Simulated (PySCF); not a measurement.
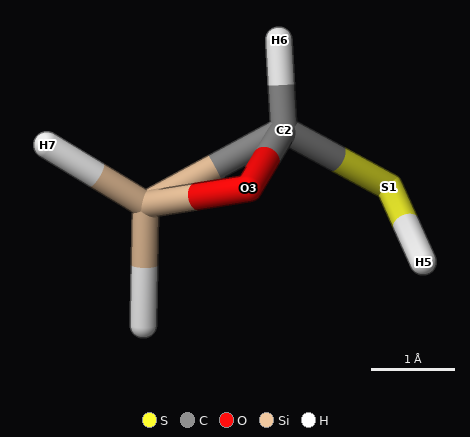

The structure as given in the input (stick view, seen on its broad side; atoms are numbered from 1 in the order of the input). Bond lengths as drawn: C–H 1.08 Å, C–O 1.41 Å, C–S 1.67 Å, C–Si 1.90 Å, H–S 1.38 Å, H–Si 1.45 to 1.49 Å and O–Si 1.67 Å.

## CH4OSSi: geometry relaxation (part 1 of 2)

- system: CH4OSSi, SMILES SC1O[SiH2]1
- method: HF/pc-1, RHF, dispersion D3(0) (PySCF 2.14.0)

The geometry: force field. Figures and captions count atoms from 1; the log counts them from 0 in places.

**Input (run.py)**
```python
from pyscf import gto
from pyscf.geomopt.geometric_solver import kernel as optimise

mol = gto.M(
    atom='geometry.xyz',
    max_memory=1860,
    charge=0,
    verbose=3,
    basis='pc-1',
)

myscf = mol.RHF()
myscf = myscf.density_fit()
myscf.disp = 'd3zero'
converged, mol_eq = optimise(myscf, maxsteps=100)
print('converged:', converged)
print(mol_eq.tostring())

myscf.reset(mol_eq)
mol = mol_eq
myscf.kernel()
energy = myscf.e_tot
print('E(%s) = %.9f' % ('HF', energy))
```

**File geometry.xyz**
```
8
CH4OSSi
S     -1.942900     0.228000     0.008100
C     -0.408900     0.211800     0.666200
O      0.567000     0.888900    -0.092700
Si     0.981700    -0.718000    -0.239200
H     -1.754600     1.219500    -0.936600
H     -0.331300     0.221800     1.744700
H      2.208900    -1.033000     0.465600
H      0.772300    -1.076200    -1.671800
```

Machine: 1 thread of AMD EPYC (Zen 3), 189 GiB of memory available, shared host.

Command:
```bash
OMP_NUM_THREADS=1 python run.py
```

**The program's output**
```
#|     Arguments passed to driver run_optimizer():      |#
customengine              <pyscf.geomopt.geometric_solver.PySCFEngine object>
maxiter                   100
----------------------------------------------------------
Custom engine selected.
Bonds will be generated from interatomic distances less than 1.20 times sum of covalent radii
24 internal coordinates being used (instead of 24 Cartesians)
Internal coordinate system (atoms numbered from 1):
Distance 1-2
Distance 1-5
Distance 2-3
Distance 2-4
Distance 2-6
Distance 3-4
Distance 4-7
Distance 4-8
Angle 2-1-5
Angle 1-2-6
Angle 3-2-4
Angle 3-2-6
Angle 4-2-6
Angle 2-3-4
Angle 2-4-3
Angle 2-4-8
Angle 3-4-7
Angle 3-4-8
Angle 7-4-8
Out-of-Plane 2-1-3-6
Out-of-Plane 2-1-4-6
Out-of-Plane 4-2-7-8
Dihedral 5-1-2-3
Dihedral 5-1-2-4
Dihedral 5-1-2-6
Dihedral 1-2-3-4
Dihedral 6-2-3-4
Dihedral 1-2-4-3
Dihedral 1-2-4-7
Dihedral 1-2-4-8
Dihedral 3-2-4-7
Dihedral 3-2-4-8
Dihedral 6-2-4-3
Dihedral 6-2-4-7
Dihedral 6-2-4-8
Dihedral 2-3-4-7
Dihedral 2-3-4-8
Translation-X 1-8
Translation-Y 1-8
Translation-Z 1-8
Rotation-A 1-8
Rotation-B 1-8
Rotation-C 1-8
<class 'geometric.internal.Distance'> : 8
<class 'geometric.internal.Angle'> : 11
<class 'geometric.internal.OutOfPlane'> : 3
<class 'geometric.internal.Dihedral'> : 15
<class 'geometric.internal.TranslationX'> : 1
<class 'geometric.internal.TranslationY'> : 1
<class 'geometric.internal.TranslationZ'> : 1
<class 'geometric.internal.RotationA'> : 1
<class 'geometric.internal.RotationB'> : 1
<class 'geometric.internal.RotationC'> : 1
> ===== Optimization Info: ====
> Job type: Energy minimization
> Maximum number of optimization cycles: 100
> Initial / maximum trust radius (Angstrom): 0.100 / 0.300
> Convergence Criteria:
> Will converge when all 5 criteria are reached:
>  |Delta-E| < 1.00e-06
>  RMS-Grad  < 3.00e-04
>  Max-Grad  < 4.50e-04
>  RMS-Disp  < 1.20e-03
>  Max-Disp  < 1.80e-03
> === End Optimization Info ===

Geometry optimization cycle 1
Cartesian coordinates (Angstrom)
 Atom        New coordinates             dX        dY        dZ
   S  -1.942900   0.228000   0.008100    0.000000  0.000000  0.000000
   C  -0.408900   0.211800   0.666200    0.000000  0.000000  0.000000
   O   0.567000   0.888900  -0.092700    0.000000  0.000000  0.000000
  Si   0.981700  -0.718000  -0.239200    0.000000  0.000000  0.000000
   H  -1.754600   1.219500  -0.936600    0.000000  0.000000  0.000000
   H  -0.331300   0.221800   1.744700    0.000000  0.000000 -0.000000
   H   2.208900  -1.033000   0.465600    0.000000  0.000000  0.000000
   H   0.772300  -1.076200  -1.671800    0.000000  0.000000  0.000000

WARN: Mole.unit (angstrom) is changed to Bohr

WARN: Even tempered Gaussians are generated as DF auxbasis for  Si S H O C

converged SCF energy = -801.398887615166
--------------- DFRHF_Scanner gradients ---------------
         x                y                z
0 S     0.0787116640    -0.0222015515     0.0431883713
1 C    -0.0846570717     0.0484822502    -0.0029882073
2 O    -0.0067780308    -0.0235219613    -0.0116102751
3 Si     0.0212881235    -0.0179304492     0.0031312878
4 H     0.0015713226     0.0159218965    -0.0203055145
5 H     0.0000701367    -0.0159969177     0.0005300443
6 H    -0.0055903013     0.0068704293     0.0024437955
7 H    -0.0046158431     0.0083763037    -0.0143895021
----------------------------------------------
cycle 1: E = -801.398887615  dE = -801.399  norm(grad) = 0.144589
Step    0 : Gradient = 5.112e-02/9.760e-02 (rms/max) Energy = -801.3988876152
Hessian Eigenvalues: 2.30000e-02 2.43135e-02 3.02062e-02 ... 3.56364e-01 3.98328e-01 4.04103e-01

Geometry optimization cycle 2
Cartesian coordinates (Angstrom)
 Atom        New coordinates             dX        dY        dZ
   S  -2.060035   0.283308   0.009524   -0.117135  0.055308  0.001424
   C  -0.398872   0.170785   0.592649    0.010028 -0.041015 -0.073551
   O   0.596263   0.895304  -0.105239    0.029263  0.006404 -0.012539
  Si   1.021714  -0.718849  -0.233295    0.040014 -0.000849  0.005905
   H  -1.859866   1.294092  -0.842472   -0.105266  0.074592  0.094128
   H  -0.330967   0.215148   1.669709    0.000333 -0.006652 -0.074991
   H   2.253530  -1.048973   0.477864    0.044630 -0.015973  0.012264
   H   0.870434  -1.148015  -1.624440    0.098134 -0.071815  0.047360

WARN: Even tempered Gaussians are generated as DF auxbasis for  Si S H O C

converged SCF energy = -801.416834819897
--------------- DFRHF_Scanner gradients ---------------
         x                y                z
0 S     0.0171920244    -0.0042867390     0.0105718476
1 C    -0.0344623742     0.0339222717    -0.0019825181
2 O     0.0006317777    -0.0111466728    -0.0049517728
3 Si     0.0175568259    -0.0204152774     0.0031101317
4 H    -0.0006175930     0.0007969240    -0.0027392247
5 H     0.0014556178    -0.0117143609    -0.0009666825
6 H     0.0008364124     0.0051861974     0.0008199944
7 H    -0.0025926910     0.0076576571    -0.0038617756
----------------------------------------------
cycle 2: E = -801.41683482  dE = -0.0179472  norm(grad) = 0.0625238
Step    1 : Displace = 9.828e-02/1.597e-01 (rms/max) Trust = 1.000e-01 (=) Grad = 2.211e-02/4.840e-02 (rms/max) E (change) = -801.4168348199 (-1.795e-02) Quality = 0.942
Hessian Eigenvalues: 2.30745e-02 2.49075e-02 3.00508e-02 ... 3.56432e-01 3.77376e-01 4.04639e-01

Geometry optimization cycle 3
Cartesian coordinates (Angstrom)
 Atom        New coordinates             dX        dY        dZ
   S  -2.044281   0.235716  -0.068753    0.015754 -0.047592 -0.078277
   C  -0.362273   0.116659   0.621403    0.036599 -0.054126  0.028754
   O   0.550224   0.952055  -0.065318   -0.046039  0.056751  0.039921
  Si   1.003283  -0.661460  -0.253310   -0.018431  0.057390 -0.020014
   H  -1.781706   1.286861  -0.822701    0.078160 -0.007232  0.019771
   H  -0.330394   0.257481   1.694522    0.000573  0.042333  0.024813
   H   2.231529  -1.059576   0.433721   -0.022001 -0.010604 -0.044143
   H   0.825819  -1.184936  -1.595264   -0.044615 -0.036921  0.029176

WARN: Even tempered Gaussians are generated as DF auxbasis for  Si S H O C

converged SCF energy = -801.423201211086
--------------- DFRHF_Scanner gradients ---------------
         x                y                z
0 S     0.0026327633     0.0088234847    -0.0061482568
1 C     0.0105613601     0.0040008455    -0.0055738671
2 O    -0.0141929583     0.0051545717     0.0041006163
3 Si    -0.0026299554    -0.0132327922     0.0011181223
4 H    -0.0012505629    -0.0071617672     0.0027122592
5 H     0.0041093439    -0.0021600694     0.0011405084
6 H     0.0008831478     0.0009969692     0.0011279193
7 H    -0.0001131386     0.0035787577     0.0015226983
----------------------------------------------
cycle 3: E = -801.423201211  dE = -0.00636639  norm(grad) = 0.0284702
Step    2 : Displace = 7.107e-02/9.265e-02 (rms/max) Trust = 1.414e-01 (+) Grad = 1.007e-02/1.565e-02 (rms/max) E (change) = -801.4232012111 (-6.366e-03) Quality = 0.974
Hessian Eigenvalues: 2.15480e-02 2.58491e-02 3.05993e-02 ... 3.63983e-01 3.76019e-01 4.20454e-01

Geometry optimization cycle 4
Cartesian coordinates (Angstrom)
 Atom        New coordinates             dX        dY        dZ
   S  -2.050820   0.200841  -0.077181   -0.006538 -0.034875 -0.008428
   C  -0.357090   0.124502   0.603273    0.005183  0.007843 -0.018130
   O   0.598350   0.960081  -0.052659    0.048126  0.008026  0.012659
  Si   1.022460  -0.647161  -0.261346    0.019177  0.014299 -0.008036
   H  -1.828457   1.315412  -0.778950   -0.046751  0.028552  0.043750
   H  -0.364773   0.286270   1.672798   -0.034379  0.028789 -0.021724
   H   2.230564  -1.084117   0.431815   -0.000965 -0.024541 -0.001906
   H   0.841966  -1.213029  -1.593450    0.016147 -0.028093  0.001814

WARN: Even tempered Gaussians are generated as DF auxbasis for  Si S H O C

converged SCF energy = -801.424482958638
--------------- DFRHF_Scanner gradients ---------------
         x                y                z
0 S    -0.0055859471    -0.0026547784     0.0030245465
1 C     0.0069276391     0.0041749967    -0.0085037814
2 O    -0.0025373638     0.0048079480     0.0066121637
3 Si    -0.0009766802    -0.0066752910    -0.0002234861
4 H     0.0023130849    -0.0001260264    -0.0017821147
5 H     0.0003054380    -0.0001793708     0.0009012552
6 H    -0.0002294085     0.0005241045     0.0003505867
7 H    -0.0002167624     0.0001284174    -0.0003791699
----------------------------------------------
cycle 4: E = -801.424482959  dE = -0.00128175  norm(grad) = 0.0177232
Step    3 : Displace = 4.181e-02/6.996e-02 (rms/max) Trust = 2.000e-01 (+) Grad = 6.266e-03/1.174e-02 (rms/max) E (change) = -801.4244829586 (-1.282e-03) Quality = 1.015
Hessian Eigenvalues: 1.41424e-02 2.83064e-02 3.05661e-02 ... 3.56331e-01 3.75957e-01 4.01170e-01

Geometry optimization cycle 5
Cartesian coordinates (Angstrom)
 Atom        New coordinates             dX        dY        dZ
   S  -2.048871   0.202954  -0.106848    0.001949  0.002113 -0.029666
   C  -0.363280   0.099221   0.582956   -0.006190 -0.025281 -0.020317
   O   0.590312   0.938575  -0.097127   -0.008038 -0.021506 -0.044468
  Si   1.048790  -0.650923  -0.263508    0.026329 -0.003761 -0.002162
   H  -1.880049   1.403082  -0.685320   -0.051591  0.087670  0.093630
   H  -0.395892   0.290500   1.645502   -0.031120  0.004230 -0.027296
   H   2.255784  -1.063987   0.443486    0.025220  0.020130  0.011671
   H   0.885407  -1.276624  -1.574841    0.043441 -0.063595  0.018609

WARN: Even tempered Gaussians are generated as DF auxbasis for  Si S H O C

converged SCF energy = -801.425405566322
--------------- DFRHF_Scanner gradients ---------------
         x                y                z
0 S    -0.0041443853    -0.0014442813     0.0056666534
1 C     0.0063941246    -0.0019796087    -0.0023176302
2 O    -0.0021576735     0.0030949829     0.0015232894
3 Si     0.0034041598    -0.0015134709     0.0015250473
4 H     0.0007041217     0.0036713890    -0.0043427329
5 H    -0.0036083065    -0.0005808881    -0.0000703331
6 H    -0.0003605762     0.0000225062    -0.0006558089
7 H    -0.0002314646    -0.0012706291    -0.0013284850
----------------------------------------------
cycle 5: E = -801.425405566  dE = -0.000922608  norm(grad) = 0.013583
Step    4 : Displace = 6.470e-02/1.387e-01 (rms/max) Trust = 2.828e-01 (+) Grad = 4.802e-03/7.167e-03 (rms/max) E (change) = -801.4254055663 (-9.226e-04) Quality = 1.236
Hessian Eigenvalues: 5.77414e-03 2.96654e-02 3.30971e-02 ... 3.56392e-01 3.83937e-01 4.05370e-01

Geometry optimization cycle 6
Cartesian coordinates (Angstrom)
 Atom        New coordinates             dX        dY        dZ
   S  -2.006015   0.171305  -0.225299    0.042856 -0.031649 -0.118451
   C  -0.364856   0.098159   0.559722   -0.001576 -0.001062 -0.023234
   O   0.618508   0.921902  -0.141020    0.028196 -0.016674 -0.043893
  Si   1.069830  -0.647343  -0.267705    0.021041  0.003579 -0.004197
   H  -1.973365   1.478352  -0.507615   -0.093316  0.075270  0.177705
   H  -0.431243   0.325908   1.611147   -0.035350  0.035408 -0.034356
   H   2.263057  -1.067518   0.459587    0.007273 -0.003531  0.016101
   H   0.916284  -1.337965  -1.544517    0.030877 -0.061342  0.030324

WARN: Even tempered Gaussians are generated as DF auxbasis for  Si S H O C

converged SCF energy = -801.426889649981
--------------- DFRHF_Scanner gradients ---------------
         x                y                z
0 S    -0.0045631424     0.0021093852     0.0009014889
1 C     0.0037533377    -0.0030565839     0.0094490214
2 O     0.0030881742    -0.0051734112    -0.0041790926
3 Si     0.0024674653     0.0094981154    -0.0015786154
4 H    -0.0001061075     0.0011548880    -0.0027676362
5 H    -0.0047155446    -0.0019272085    -0.0008957360
6 H    -0.0002260844    -0.0007648096    -0.0011492649
7 H     0.0003019017    -0.0018403753     0.0002198347
----------------------------------------------
cycle 6: E = -801.42688965  dE = -0.00148408  norm(grad) = 0.0182373
Step    5 : Displace = 9.774e-02/2.143e-01 (rms/max) Trust = 3.000e-01 (+) Grad = 6.448e-03/1.062e-02 (rms/max) E (change) = -801.4268896500 (-1.484e-03) Quality = 1.434
Hessian Eigenvalues: 2.88604e-03 2.99421e-02 3.24983e-02 ... 3.56981e-01 4.01249e-01 4.16616e-01

Geometry optimization cycle 7
Cartesian coordinates (Angstrom)
 Atom        New coordinates             dX        dY        dZ
   S  -1.937411   0.181904  -0.381818    0.068605  0.010599 -0.156519
   C  -0.363378   0.116156   0.494630    0.001478  0.017996 -0.065092
   O   0.679596   0.910303  -0.188986    0.061087 -0.011599 -0.047966
  Si   1.093015  -0.654772  -0.271634    0.023185 -0.007429 -0.003929
   H  -2.138763   1.492721  -0.233857   -0.165398  0.014369  0.273758
   H  -0.453561   0.377938   1.535245   -0.022318  0.052030 -0.075901
   H   2.235764  -1.100367   0.521809   -0.027293 -0.032849  0.062222
   H   0.976938  -1.381082  -1.531089    0.060654 -0.043117  0.013428

WARN: Even tempered Gaussians are generated as DF auxbasis for  Si S H O C

converged SCF energy = -801.4278771593
--------------- DFRHF_Scanner gradients ---------------
         x                y                z
0 S    -0.0017805131     0.0027055636    -0.0038426733
1 C    -0.0013395433    -0.0033668417     0.0151899090
2 O     0.0055742421    -0.0120297291    -0.0062356078
3 Si    -0.0004465997     0.0163404135    -0.0040508210
4 H     0.0004877415    -0.0005008971    -0.0000622270
5 H    -0.0029065283    -0.0007686769    -0.0015697640
6 H     0.0000500794    -0.0006344651    -0.0005411054
7 H     0.0003611215    -0.0017453672     0.0011122894
----------------------------------------------
cycle 7: E = -801.427877159  dE = -0.000987509  norm(grad) = 0.0280092
Step    6 : Displace = 1.425e-01/3.164e-01 (rms/max) Trust = 3.000e-01 (=) Grad = 9.903e-03/1.684e-02 (rms/max) E (change) = -801.4278771593 (-9.875e-04) Quality = 0.916
Hessian Eigenvalues: 4.32639e-03 2.92582e-02 2.99847e-02 ... 3.57479e-01 3.75484e-01 4.04606e-01

Geometry optimization cycle 8
Cartesian coordinates (Angstrom)
 Atom        New coordinates             dX        dY        dZ
   S  -1.944190   0.177716  -0.366844   -0.006780 -0.004189  0.014974
   C  -0.361314   0.129897   0.473717    0.002064  0.013741 -0.020913
   O   0.690511   0.915331  -0.188802    0.010915  0.005028  0.000184
  Si   1.088776  -0.667993  -0.265702   -0.004239 -0.013221  0.005932
   H  -2.163618   1.483782  -0.232833   -0.024855 -0.008938  0.001024
   H  -0.427027   0.379450   1.520955    0.026534  0.001512 -0.014291
   H   2.216941  -1.115641   0.548495   -0.018823 -0.015274  0.026686
   H   0.992122  -1.359742  -1.544686    0.015184  0.021340 -0.013597

WARN: Even tempered Gaussians are generated as DF auxbasis for  Si S H O C

converged SCF energy = -801.428885785423
--------------- DFRHF_Scanner gradients ---------------
         x                y                z
0 S    -0.0003922876     0.0033795332    -0.0003098453
1 C    -0.0039957390    -0.0027493866     0.0060649539
2 O     0.0047638994    -0.0048595869    -0.0028329875
3 Si    -0.0010170055     0.0072246855    -0.0022692468
4 H     0.0005051931    -0.0024746193    -0.0007364626
5 H    -0.0005869227    -0.0002139821    -0.0006776159
6 H     0.0005381836     0.0000427318    -0.0000018726
7 H     0.0001846787    -0.0003493756     0.0007630768
----------------------------------------------
cycle 8: E = -801.428885785  dE = -0.00100863  norm(grad) = 0.0139103
Step    7 : Displace = 2.507e-02/3.492e-02 (rms/max) Trust = 3.000e-01 (=) Grad = 4.918e-03/7.766e-03 (rms/max) E (change) = -801.4288857854 (-1.009e-03) Quality = 1.356
Hessian Eigenvalues: 4.31704e-03 2.53617e-02 3.01045e-02 ... 3.55984e-01 3.60895e-01 4.08759e-01

Geometry optimization cycle 9
Cartesian coordinates (Angstrom)
 Atom        New coordinates             dX        dY        dZ
   S  -1.937446   0.179343  -0.381921    0.006744  0.001627 -0.015077
   C  -0.354965   0.143803   0.447216    0.006349  0.013906 -0.026501
   O   0.702381   0.922052  -0.198072    0.011870  0.006720 -0.009270
  Si   1.091369  -0.676030  -0.263587    0.002593 -0.008037  0.002114
   H  -2.204589   1.473433  -0.182785   -0.040971 -0.010350  0.050047
   H  -0.412347   0.388016   1.497698    0.014680  0.008566 -0.023256
   H   2.192697  -1.134894   0.578612   -0.024244 -0.019253  0.030117
   H   1.015101  -1.352923  -1.552861    0.022979  0.006819 -0.008175

WARN: Even tempered Gaussians are generated as DF auxbasis for  Si S H O C

converged SCF energy = -801.429178233773
--------------- DFRHF_Scanner gradients ---------------
         x                y                z
0 S     0.0013563440    -0.0004677902     0.0001460330
1 C    -0.0036763252    -0.0021597936     0.0005546189
2 O     0.0020061288     0.0006031695    -0.0005286879
3 Si    -0.0007727368     0.0011558662    -0.0004686699
4 H     0.0000770076     0.0003544876     0.0000024449
5 H     0.0010603535     0.0004206744    -0.0000347621
6 H    -0.0000216452     0.0001508797     0.0002295950
7 H    -0.0000291267    -0.0000574936     0.0000994281
```

The PySCF run behind this (8 atoms in its input) took 35 s (wall time) on one thread of AMD EPYC (Zen 3). The machine was shared, so the time is rough.
